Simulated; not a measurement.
## Ionisation potential and electron affinity of GeSO (1T monolayer (Janus))

Aim: where the band edges of GeSO (1T monolayer (Janus)) lie below the vacuum, level by level.

Main program and level: unnamed code; density functionals and G0W0, plane waves, PAW, Coulomb interaction cut off across the vacuum.

**1. The starting structure**

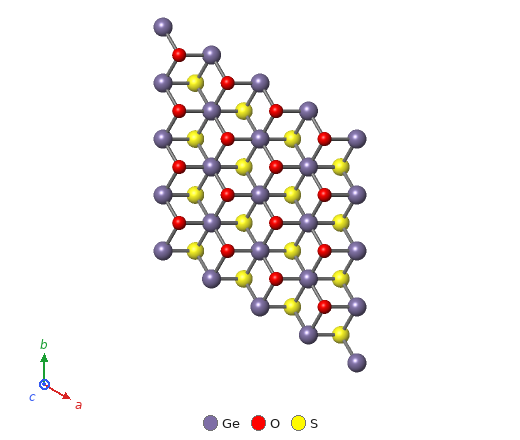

The starting structure, seen from above (germanium purple, oxygen red, sulfur yellow). 4×4×1 cells are drawn. Some periodic images of atoms are drawn too.

The cell holds 3 atoms: 1 Ge, 1 O and 1 S. Cell: a = 3.124 Å, b = 3.124 Å, c = 27.900 Å, α = 90.0°, β = 90.0°, γ = 120.0°. Vacuum lies along c.

The structure was relaxed with LDA. The runs that relaxed it are not among those shown. The Coulomb interaction is cut off across the vacuum.

**2. LDA, 9×9×1 mesh**

The cheap functional maps the bands first; the places of the edges decide which points the dearer methods must see.

This step: DFT, LDA, plane waves, PAW; PAW set soft_1.

Input file input.yaml:

```yaml
crystal:
  lattice:
    - [3.1242280959, 0.0, 0.0]
    - [-1.5621140479, 2.7056608982, 0.0]
    - [0.0, 0.0, 27.9]
  atoms:
    - { symbol: Ge, position: [0.0, 0.0, 0.5092491062] }
    - { symbol: O, position: [0.3333333333, 0.6666666667, 0.5417298871] }
    - { symbol: S, position: [0.6666666667, 0.3333333333, 0.4582701129] }
  periodic: [true, true, false]
kpoints:
  mp_grid: { grid: [9, 9, 1] }
  band_path:
    path:
      - [0, 0, 0]
      - [0.5, 0, 0]
      - [0.3333333333333, 0.3333333333333, 0]
      - [0, 0, 0]
    npoints: 10
hamiltonian:
  xc: lda
  pseudopotentials: { kind: paw, paw: { folder: soft_1 }, xc_functional: pbe }
scf:
  occupations: { method: fermi_dirac, width: 0.02 }
  n_extra_bands: 5
output:
  eigenvalues: true
  forces: true
  stress: true
  write_density: true
  write_potential: true
  elf: true
  volumetric_format: npy
```

Started as:

```
$ dft run input.yaml --threads 4 --pin off --max-ram 17510MiB --backend cpu --events-out ev --progress --plain --runs-dir out
```

Numbers of over 12 decimals in the logs are rounded to 6 here.

The log of the run:

```text
scf.n_extra_bands = 5 over 13 filled bands (N_el = 26.0): the run solves 18 bands
Engine: dft, aarch64-unknown-linux-gnu
Pseudopotentials: kind: paw
Pseudopotential: Ge, paw, valence charge 14, recommended cutoff 420 eV (normal), soft_1/Ge.paw
Pseudopotential: O, paw, valence charge 6, recommended cutoff 420 eV (normal), soft_1/O.paw
Pseudopotential: S, paw, valence charge 6, recommended cutoff 420 eV (normal), soft_1/S.paw
Functional definition: SPW92
  exchange = slater_x
  correlation = pw_c
Crystal: 3 atoms, lattice volume = 235.842 Å³
Basis set: ecut = 420 eV, 4569 PW (Γ)
Bands: 18, of which v1, the nominal top of the filled ones, is band 13 counted from 1 (12 counted from 0)
Symmetry: 6 space group operations
Space group: P3m1 (ITA 156), of the structure as read, at distance tolerance 6.2e-5 Å
k-points: 12 of 81 (time reversal used)
Non-local potential: Ge, projectors of the file, l = 0: 2, l = 1: 2, l = 2: 3, l = 3: 1
Non-local potential: O, projectors of the file, l = 0: 2, l = 1: 2, l = 2: 1
Non-local potential: S, projectors of the file, l = 0: 2, l = 1: 2, l = 2: 1
PAW form: soft (Blöchl's): semilocal exchange-correlation on the pseudo side does not see the compensation charge
PAW frozen core: Ge, regenerated for the run's functional, and the local potential with it (the file was generated under x = pbe(κ = 0.804, μ = 0.219515), c = pbe(β = 0.066725))
PAW frozen core: O, regenerated for the run's functional, and the local potential with it (the file was generated under x = pbe(κ = 0.804, μ = 0.219515), c = pbe(β = 0.066725))
PAW frozen core: S, regenerated for the run's functional, and the local potential with it (the file was generated under x = pbe(κ = 0.804, μ = 0.219515), c = pbe(β = 0.066725))
PAW one-centre angular grid: Ge, 590 points (default); XC on 64 Gauss nodes
PAW one-centre angular grid: O, 110 points (default); XC on 64 Gauss nodes
PAW one-centre angular grid: S, 110 points (default); XC on 64 Gauss nodes
Initial density: superposition of atomic densities (neutral atoms: chi_scale 0, normalization atom)
Initial wavefunctions: pseudopotential atomic-orbital guess
Functional: x = slater, c = lda
SCF iter   1: F=—  HF=-5641.167676 eV  |F-HF|=—  |Δ(HF+E_count)|=         —  Δρ=4.60e-2  dr2=5.11e0  ethr=3.10e-3  ⟨swp⟩=15.8  Hψ=2223  notcnv=0
preconditioner: auto → none  [insulator: Δε(μ)=1.014 eV  Ē_g=19.723 eV  σ=0.020 eV  W_gap=1.00  n_scr=16 (ndim 8)  ℏωp=12.3 eV  f_vac=0.783  D(μ)=0.00/eV (n_scr^D=0)  ε∞_Penn≈1.4]
SCF iter   2: F=—  HF=-5641.366802 eV  |F-HF|=—  |Δ(HF+E_count)|=   1.99e-1  Δρ=5.37e-2  dr2=1.22e1  ethr=3.10e-3  ⟨swp⟩=6.0  Hψ=795  notcnv=0  defer=11  recentre
SCF iter   3: F=—  HF=-5640.269176 eV  |F-HF|=—  |Δ(HF+E_count)|=    1.10e0  Δρ=2.26e-2  dr2=3.03e0  ethr=3.10e-3  ⟨swp⟩=5.6  Hψ=677  notcnv=0  defer=12
SCF iter   4: F=—  HF=-5639.852443 eV  |F-HF|=—  |Δ(HF+E_count)|=   4.17e-1  Δρ=9.54e-3  dr2=9.28e-2  ethr=3.10e-3  ⟨swp⟩=4.2  Hψ=470  notcnv=0  defer=9
SCF iter   5: F=—  HF=-5639.841278 eV  |F-HF|=—  |Δ(HF+E_count)|=   1.12e-2  Δρ=3.71e-3  dr2=2.94e-2  ethr=3.57e-4  ⟨swp⟩=3.8  Hψ=584  notcnv=0  defer=11
SCF iter   6: F=—  HF=-5639.836247 eV  |F-HF|=—  |Δ(HF+E_count)|=   5.03e-3  Δρ=5.54e-4  dr2=4.67e-4  ethr=1.13e-4  ⟨swp⟩=3.9  Hψ=417  notcnv=0  defer=11
SCF iter   7: F=—  HF=-5639.836217 eV  |F-HF|=—  |Δ(HF+E_count)|=   2.96e-5  Δρ=1.38e-4  dr2=4.13e-5  ethr=1.80e-6  ⟨swp⟩=3.5  Hψ=495  notcnv=0  defer=11
SCF iter   8: F=—  HF=-5639.836219 eV  |F-HF|=—  |Δ(HF+E_count)|=   1.50e-6  Δρ=9.73e-5  dr2=2.22e-5  ethr=1.59e-7  ⟨swp⟩=2.8  Hψ=409  notcnv=0  defer=11
SCF iter   9: F=—  HF=-5639.836212 eV  |F-HF|=—  |Δ(HF+E_count)|=   6.42e-6  Δρ=2.32e-5  dr2=1.54e-6  ethr=8.53e-8  ⟨swp⟩=2.7  Hψ=412  notcnv=0  defer=11
SCF iter  10: F=-5639.836212 eV  HF=-5639.836212 eV  |F-HF|=3.06e-8  |Δ(HF+E_count)|=   4.60e-7  Δρ=4.63e-6  dr2=3.55e-8  ethr=3.85e-10  ⟨swp⟩=26.3  Hψ=2715  notcnv=0
SCF 1 converged in 10 iterations: F = -5639.836212 eV  dr2 = 3.55e-8
[...]
NSCF: frozen V_eff on 31 k-points
WARN: The output density's exchange-correlation potential varies sharply where the density is thin. Do not read a vacuum level from v_tot or v_xc, or from such a field of the output density. On a cell that repeats whose density bears no net charge and no dipole along the vacuum's axis use v_es (v_loc + v_h of the components); under efield.dipole_correction with no amplitude use v_es + v_field, which holds any externa [...]
SCF converged after 10 iterations
Free energy (F): -5639.836212 eV
Harris-Foulkes:  -5639.836212 eV  (|F-HF|=3.06e-8)
Internal energy: -5639.836212 eV  (E = F + TS)
E sigma→0 (E₀):  -5639.836212 eV
Entropy (-TS):   -0.000000 eV (-0.000 meV/atom)
Fermi energy:    -5.847239 eV
--- Per-component energies (eV) ---
  E_band       = -530.392695
  E_kinetic    = 368.489332
  E_local      = -45205.200720  (includes V_loc(G=0)·N_el)
  E_nonlocal   = 317.076665
  E_hartree    = 22294.386411
  E_xc         = -229.191280
  E_vxc        = -238.339221  (∫ρ·V_xc dr)
  E_paw        = -2669.542595  (= ΣΔE_a)
  E_vpaw       = -361.186931  (= ΣTr[D̂ρ^β])
  E_aug_tail   = 0.000781  (compensation charges beyond the density's cutoff)
  E_ewald      = 19481.986748
  E_core_change = 2.158446  (= ΣΔE_core)
  E_smearing   = -0.000000  (= −TS)
  E_closure    = -0.000000  (closes the sum)
  Σ components = -5639.836212   (vs F -5639.836212, Δ=0.00e0)
--- Forces (eV/Å), atoms counted from 1 ---
  atom   1  Ge     0.00000000     0.00000000     0.00005315
  atom   2  O     -0.00000000    -0.00000000    -0.00022175
  atom   3  S      0.00000000     0.00000000     0.00007343
  max |Σ_I F_I| component: 9.52e-5 eV/Å
--- 2D stress c σ (N/m, compression-positive) ---
        0.025282       0.000000       0.000000
        0.000000       0.025282       0.000000
        0.000000       0.000000       0.000000
  P = ½ c Tr σ = 0.0253 N/m
--- Band table (eV; the first three rows and the last of 12) ---
  k-point 0: bands = [... 9 lower, -9.7955, -8.5523, -6.0859, -6.0859, -5.6224, -1.0449 (-1.0453°), -0.7130, 0.0028, ... 1 higher]
  k-point 1: bands = [... 9 lower, -9.9732, -8.4146, -7.2624, -6.2831, -5.0075, -1.1474 (-1.1474°), -0.6330 (-0.6353°), 0.3030, ... 1 higher]
  k-point 2: bands = [... 9 lower, -10.3926, -9.1037, -8.2200, -6.6924, -4.1944, -1.9423, -0.0937 (-0.0943°), 0.9235, ... 1 higher]
  k-point 11: bands = [... 9 lower, -11.8598, -11.4340, -8.4844, -7.8347, -3.7753, -0.6154, 0.6896, 1.5596, ... 1 higher]
  ° read free of the cell's end (the report's vacuum.weakly_bound_levels)
```

Elapsed: 4 s, on 4 threads of Arm Neoverse V1, shared host; peak memory 0.46 GiB; 15 s of CPU time.

Numbers from this step:

```yaml
filled_bands: 13
gap: 0.4636 eV
valence_top_at: Γ
conduction_bottom_at: Γ
least_direct_gap: 0.4635 eV
cell_height: 27.9 Å
thickness_between_outer_atoms: 2.329 Å
ionisation_potential_top_face: 6.488 eV
electron_affinity_top_face: 6.025 eV
```

The gap is direct, at Γ.

The planar mean of the electrostatic potential energy by height above the sheet's middle:

```tsv
height above the sheet's middle (Å)	planar mean of the electrostatic potential energy (eV)
-8	-0.402
-7	-0.402
-6	-0.402
-5	-0.403
-4	-0.408
-3	-0.556
-2	-4.30
-1	-15.3
0	-14.0
1	-15.6
2	-0.971
3	0.362
4	0.401
5	0.402
6	0.402
7	0.402
8	0.402
```

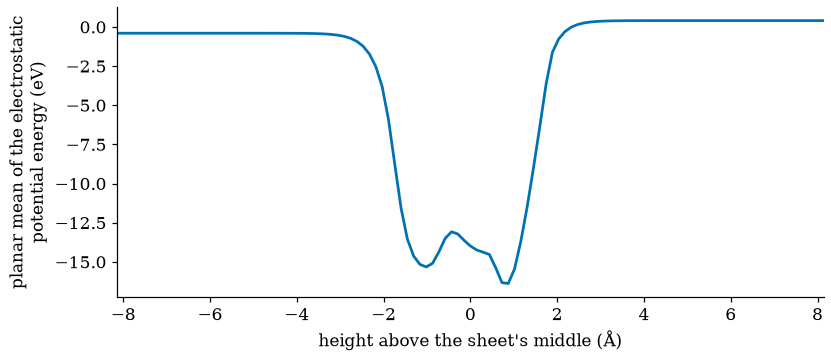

Planar mean of the electrostatic potential energy against height above the sheet's middle.

**3. r2SCAN, 9×9×1 mesh**

The meta-GGA depends on the orbitals through the kinetic-energy density, which usually opens the gap somewhat.

This step: DFT, r2SCAN, plane waves, PAW; PAW set soft_1.

Input file input.yaml:

```yaml
crystal:
  lattice:
    - [3.1242280959, 0.0, 0.0]
    - [-1.5621140479, 2.7056608982, 0.0]
    - [0.0, 0.0, 27.9]
  atoms:
    - { symbol: Ge, position: [0.0, 0.0, 0.5092491062] }
    - { symbol: O, position: [0.3333333333, 0.6666666667, 0.5417298871] }
    - { symbol: S, position: [0.6666666667, 0.3333333333, 0.4582701129] }
  periodic: [true, true, false]
kpoints:
  mp_grid: { grid: [9, 9, 1] }
  band_path:
    path: [[0.0, 0.0, 0.0], [0.5, 0.0, 0.0], [0.3333333333, 0.3333333333, 0.0]]
    npoints: 1
hamiltonian:
  xc: r2scan
  pseudopotentials: { kind: paw, paw: { folder: soft_1 } }
scf:
  occupations: { method: fixed }
  n_extra_bands: 5
output:
  eigenvalues: true
  forces: true
  stress: true
```

The log of the run:

```text
[...]
Crystal: 3 atoms, lattice volume = 235.842 Å³
Basis set: ecut = 500 eV, 5957 PW (Γ), exchange–correlation on 96×96×864 points (64 copies of the dense FFT grid, shifted against one another)
Bands: 18, of which v1, the nominal top of the filled ones, is band 13 counted from 1 (12 counted from 0)
Symmetry: 6 space group operations
[...]
k-points: 12 of 81 (time reversal used)
[...]
SCF iter   1: F=—  HF=-5777.627402 eV  |F-HF|=—  |Δ(HF+E_count)|=         —  Δρ=4.86e-2  dr2=5.56e0  dr2_τ=3.43e-1  ethr=3.10e-3  ⟨swp⟩=8.8  Hψ=1339  notcnv=0  defer=36
[...]
SCF iter  10: F=-5776.573057 eV  HF=-5776.573057 eV  |F-HF|=4.33e-9  |Δ(HF+E_count)|=   8.93e-8  Δρ=2.10e-6  dr2=1.19e-8  dr2_τ=6.82e-10  ethr=3.85e-10  ⟨swp⟩=23.7  Hψ=2298  notcnv=0
SCF 1 converged in 10 iterations: F = -5776.573057 eV  dr2 = 1.19e-8
[...]
NSCF: frozen V_eff on 3 k-points
SCF converged after 10 iterations
Free energy (F): -5776.573057 eV
[...]
Internal energy: -5776.573057 eV  (E = F + TS)
E sigma→0 (E₀):  -5776.573057 eV
Fermi energy:    -6.081863 eV
[...]
--- Forces (eV/Å), atoms counted from 1 ---
  atom   1  Ge     0.00000000     0.00000000    -0.07902963
  atom   2  O     -0.00000000     0.00000000     0.16322870
  atom   3  S      0.00000000     0.00000000    -0.08421979
  max |Σ_I F_I| component: 2.07e-5 eV/Å
--- 2D stress c σ (N/m, compression-positive) ---
        2.021387       0.000000       0.000000
        0.000000       2.021387       0.000000
        0.000000       0.000000       0.000000
  P = ½ c Tr σ = 2.0214 N/m
--- Band table (eV; the first three rows and the last of 12) ---
  k-point 0: bands = [... 9 lower, -9.9138, -8.6616, -6.0819, -6.0819, -5.1069, -0.3756 (-0.4034°), -0.1058, 0.3418, ... 1 higher]
  k-point 1: bands = [... 9 lower, -10.0913, -8.5288, -7.2469, -6.2850, -4.4968, -0.5186 (-0.5188°), -0.1121 (-0.1426°), 0.5835, ... 1 higher]
  k-point 2: bands = [... 9 lower, -10.5123, -9.1460, -8.3382, -6.7100, -3.6614, -1.3102 (-1.3102°), 0.5126 (0.5025°), 1.2257, ... 1 higher]
  k-point 11: bands = [... 9 lower, -12.0058, -11.5479, -8.6026, -7.9142, -3.2306, 0.0095, 1.5170, 2.3914, ... 1 higher]
  ° read free of the cell's end (the report's vacuum.weakly_bound_levels)
```

Run time: 6.5 s. Hardware: 4 threads; peak memory 0.89 GiB; 24 s of CPU time.

Numbers from this step:

- gap: 0.9750 eV
- valence top at: Γ
- conduction bottom at: Γ
- least direct gap: 0.9750 eV
- cell height: 27.9 Å
- thickness between outer atoms: 2.329 Å
- ionisation potential (top face): 6.411 eV
- electron affinity (top face): 5.436 eV

The gap stands +0.51 eV against LDA.

**4. HSE06, 6×6×1 mesh**

HSE06 mixes in a quarter of exact exchange at short range. Exchange couples all pairs of k points, which makes a full band path dear, so levels are read on the mesh and at chosen points.

This step: DFT, HSE06, plane waves, PAW; PAW set soft_1.

Changes to input.yaml since step 3:

```diff
@@ -11,3 +11,3 @@
 kpoints:
-  mp_grid: { grid: [9, 9, 1] }
+  mp_grid: { grid: [6, 6, 1] }
   band_path:
@@ -16,3 +16,3 @@
 hamiltonian:
-  xc: r2scan
+  xc: hse06
   pseudopotentials: { kind: paw, paw: { folder: soft_1 } }
@@ -21,5 +21,8 @@
   n_extra_bands: 5
+  convergence: { dr2_threshold: 1.0e-10 }
 output:
   eigenvalues: true
-  forces: true
-  stress: true
+  write_density: true
+  write_potential: true
+  elf: true
+  volumetric_format: npy
```

The log of the run:

```text
[...]
davidson cushion auto → on  (no smearing: the cushion is to keep the highest requested band from converging to the state above it; pin scf.eigensolver.cushion to override)
Crystal: 3 atoms, lattice volume = 235.842 Å³
Basis set: ecut = 420 eV, 4569 PW (Γ)
Bands: 18, of which v1, the nominal top of the filled ones, is band 13 counted from 1 (12 counted from 0)
Symmetry: 6 space group operations
[...]
k-points: 7 of 36 (time reversal used)
[...]
k-point 0: bands = [... 9 lower, -10.5734, -9.3909, -6.4321, -6.4321, -4.8790, -0.6259, 0.0412, 0.1671, ... 1 higher]
  k-point 1: bands = [... 9 lower, -10.9635, -9.1270, -8.6878, -6.8586, -3.7005, -0.7462, -0.0573, 0.7084, ... 1 higher]
  k-point 2: bands = [... 9 lower, -11.6595, -10.7195, -8.8463, -7.5071, -3.7719, -0.6901, 0.7782, 2.0021, ... 1 higher]
  k-point 6: bands = [... 9 lower, -12.8785, -12.2532, -9.3261, -8.3697, -2.8299, 0.3156, 1.9377, 2.6924, ... 1 higher]
  the weakly bound empty levels are not read free of the cell's end (exact_exchange)
[key lines of the parts left out:]
Free energy (F): -5764.784700 eV
Fermi energy:    -6.432053 eV
```

Elapsed: 40 s, on 4 threads; peak memory 2.6 GiB; 2.5 min of CPU time.

Numbers from this step:

| Property | Result |
| --- | --- |
| gap | 1.553 eV |
| valence top at | Γ |
| conduction bottom at | Γ |
| least direct gap | 1.553 eV |
| ionisation potential (top face) | 6.782 eV |
| electron affinity (top face) | 5.229 eV |

The gap stands +1.09 eV against LDA.

**5. PBE0, 6×6×1 mesh**

PBE0 keeps its quarter of exact exchange at all distances, which suits crystals with ε∞ near 4 best.

This step: DFT, PBE0, plane waves, PAW; PAW set soft_1.

Changes to input.yaml since step 4:

```diff
@@ -16,3 +16,3 @@
 hamiltonian:
-  xc: hse06
+  xc: pbe0
   pseudopotentials: { kind: paw, paw: { folder: soft_1 } }
@@ -21,8 +21,3 @@
   n_extra_bands: 5
-  convergence: { dr2_threshold: 1.0e-10 }
 output:
   eigenvalues: true
-  write_density: true
-  write_potential: true
-  elf: true
-  volumetric_format: npy
```

The log of the run:

```text
[...]
Crystal: 3 atoms, lattice volume = 235.842 Å³
Basis set: ecut = 420 eV, 4569 PW (Γ)
Bands: 18, of which v1, the nominal top of the filled ones, is band 13 counted from 1 (12 counted from 0)
Symmetry: 6 space group operations
[...]
k-points: 7 of 36 (time reversal used)
[...]
k-point 0: bands = [... 9 lower, -10.9609, -9.7964, -6.8037, -6.8037, -4.5421, -0.4396, 0.2786, 0.3699, ... 1 higher]
  k-point 1: bands = [... 9 lower, -11.3562, -9.5288, -9.0821, -7.2320, -3.3452, -0.3993, 0.1486, 0.8434, ... 1 higher]
  k-point 2: bands = [... 9 lower, -12.0574, -11.1307, -9.2442, -7.8859, -3.4179, -0.3288, 1.1183, 2.1536, ... 1 higher]
  k-point 6: bands = [... 9 lower, -13.3029, -12.6689, -9.7309, -8.7580, -2.4583, 0.6860, 2.3202, 3.0756, ... 1 higher]
  the weakly bound empty levels are not read free of the cell's end (exact_exchange)
[key lines of the parts left out:]
Free energy (F): -5765.060851 eV
Fermi energy:    -6.803717 eV
```

Elapsed: 38 s, on 4 threads; peak memory 2.7 GiB; 2.4 min of CPU time.

This step gave:

```
gap                             : 2.262 eV
valence top at                  : Γ
conduction bottom at            : Γ
least direct gap                : 2.262 eV
ionisation potential (top face) : 7.158 eV
electron affinity (top face)    : 4.896 eV
```

The gap stands +1.80 eV against LDA.

**6. G0W0@LDA, 88 bands, 6×6×1 mesh**

G0W0 replaces the xc potential by the self-energy, built once from these orbitals. Only a window of levels is corrected, while the sums run over the empty bands that the input names. This step takes PAW set soft_1 files.

This step: G0W0 on LDA, plane waves, PAW; PAW set soft_1.

Input file input.yaml:

```yaml
crystal:
  lattice:
    - [3.1242280959, 0.0, 0.0]
    - [-1.5621140479, 2.7056608982, 0.0]
    - [0.0, 0.0, 27.9]
  atoms:
    - { symbol: Ge, position: [0.0, 0.0, 0.5092491062] }
    - { symbol: O, position: [0.3333333333, 0.6666666667, 0.5417298871] }
    - { symbol: S, position: [0.6666666667, 0.3333333333, 0.4582701129] }
  periodic: [true, true, false]
kpoints:
  mp_grid: { grid: [6, 6, 1] }
hamiltonian:
  xc: lda
  pseudopotentials: { kind: paw, paw: { folder: soft_1 }, xc_functional: pbe }
scf:
  occupations: { method: fixed }
gw:
  n_empty_bands: 75
  ecut_chi: 27.0
  qp_bands: [v2, c2]
  qp_kpoints: band_edges
  screening: { model: contour_deformation }
```

The log of the run:

```text
[...]
Crystal: 3 atoms, lattice volume = 235.842 Å³
Basis set: ecut = 420 eV, 4569 PW (Γ)
Bands: 17, of which v1, the nominal top of the filled ones, is band 13 counted from 1 (12 counted from 0)
Symmetry: 6 space group operations
[...]
k-points: 7 of 36 (time reversal used)
[...]
2    15     -1.6205    -9.1609    -3.8234   -14.5426  0.6259    -0.4120    -0.0622  root ?
[...]
6    12     -8.4780   -23.2534     4.5472   -18.4227  0.5837    -8.8141    -8.7615  root ?
     6    13     -7.8250   -20.2470     3.0302   -17.1304  0.5990    -7.9139    -7.9114  root ?
     6    14     -3.7688   -12.9227    -3.4259   -18.0696  0.6051    -2.3727    -2.0479  root ?
     6    15     -0.6089    -9.0080    -3.8308   -14.4090  0.6485     0.6530     0.9612  root ?
[key lines of the parts left out:]
SCF converged after 10 iterations
Free energy (F): -5639.820503 eV
Fermi energy:    -6.071167 eV
```

Run time: 12 s. Hardware: 4 threads; peak memory 0.69 GiB; 43 s of CPU time.

Numbers from this step:

| Property | Result |
| --- | --- |
| bands summed | 88 |
| plane waves in the screening matrix | 89 |
| G0W0 gap on the mesh | 1.809 eV |
| k of the valence top | 0, 0, 0 |
| k of the conduction bottom | 0, 0, 0 |
| starting gap on the mesh | 0.4532 eV |
| least direct G0W0 gap on the computed points | 1.809 eV |

The gap on the mesh goes from 0.45 eV to 1.81 eV, a correction of +1.36 eV. The program marks an edge row as in doubt. Between the two edge states, bare exchange in place of the xc potential would open the gap by 6.47 eV, and correlation takes back 5.11 eV.

(Part 1 of 2 ends here.)

[Paths, hosts, dates, memory and timing lines, banners, echoed tables and standing remarks are left out of the program output.]

[Logs are printed without paths, hosts, clocks, repeated set-up lines and the standing remarks that a program may print on its own settings, such as how far it seeks lower states.]

[Runs of the session that timed out or met a known fault of the program may be left out.]

[Cells called generated may have been cut or substituted from an entry of the Crystallography Open Database or the Materials Project.]

[Hosts, paths, dates, database ids (printed as entryN), source tags and the programs' standing remarks are cut or masked in the printed files.]
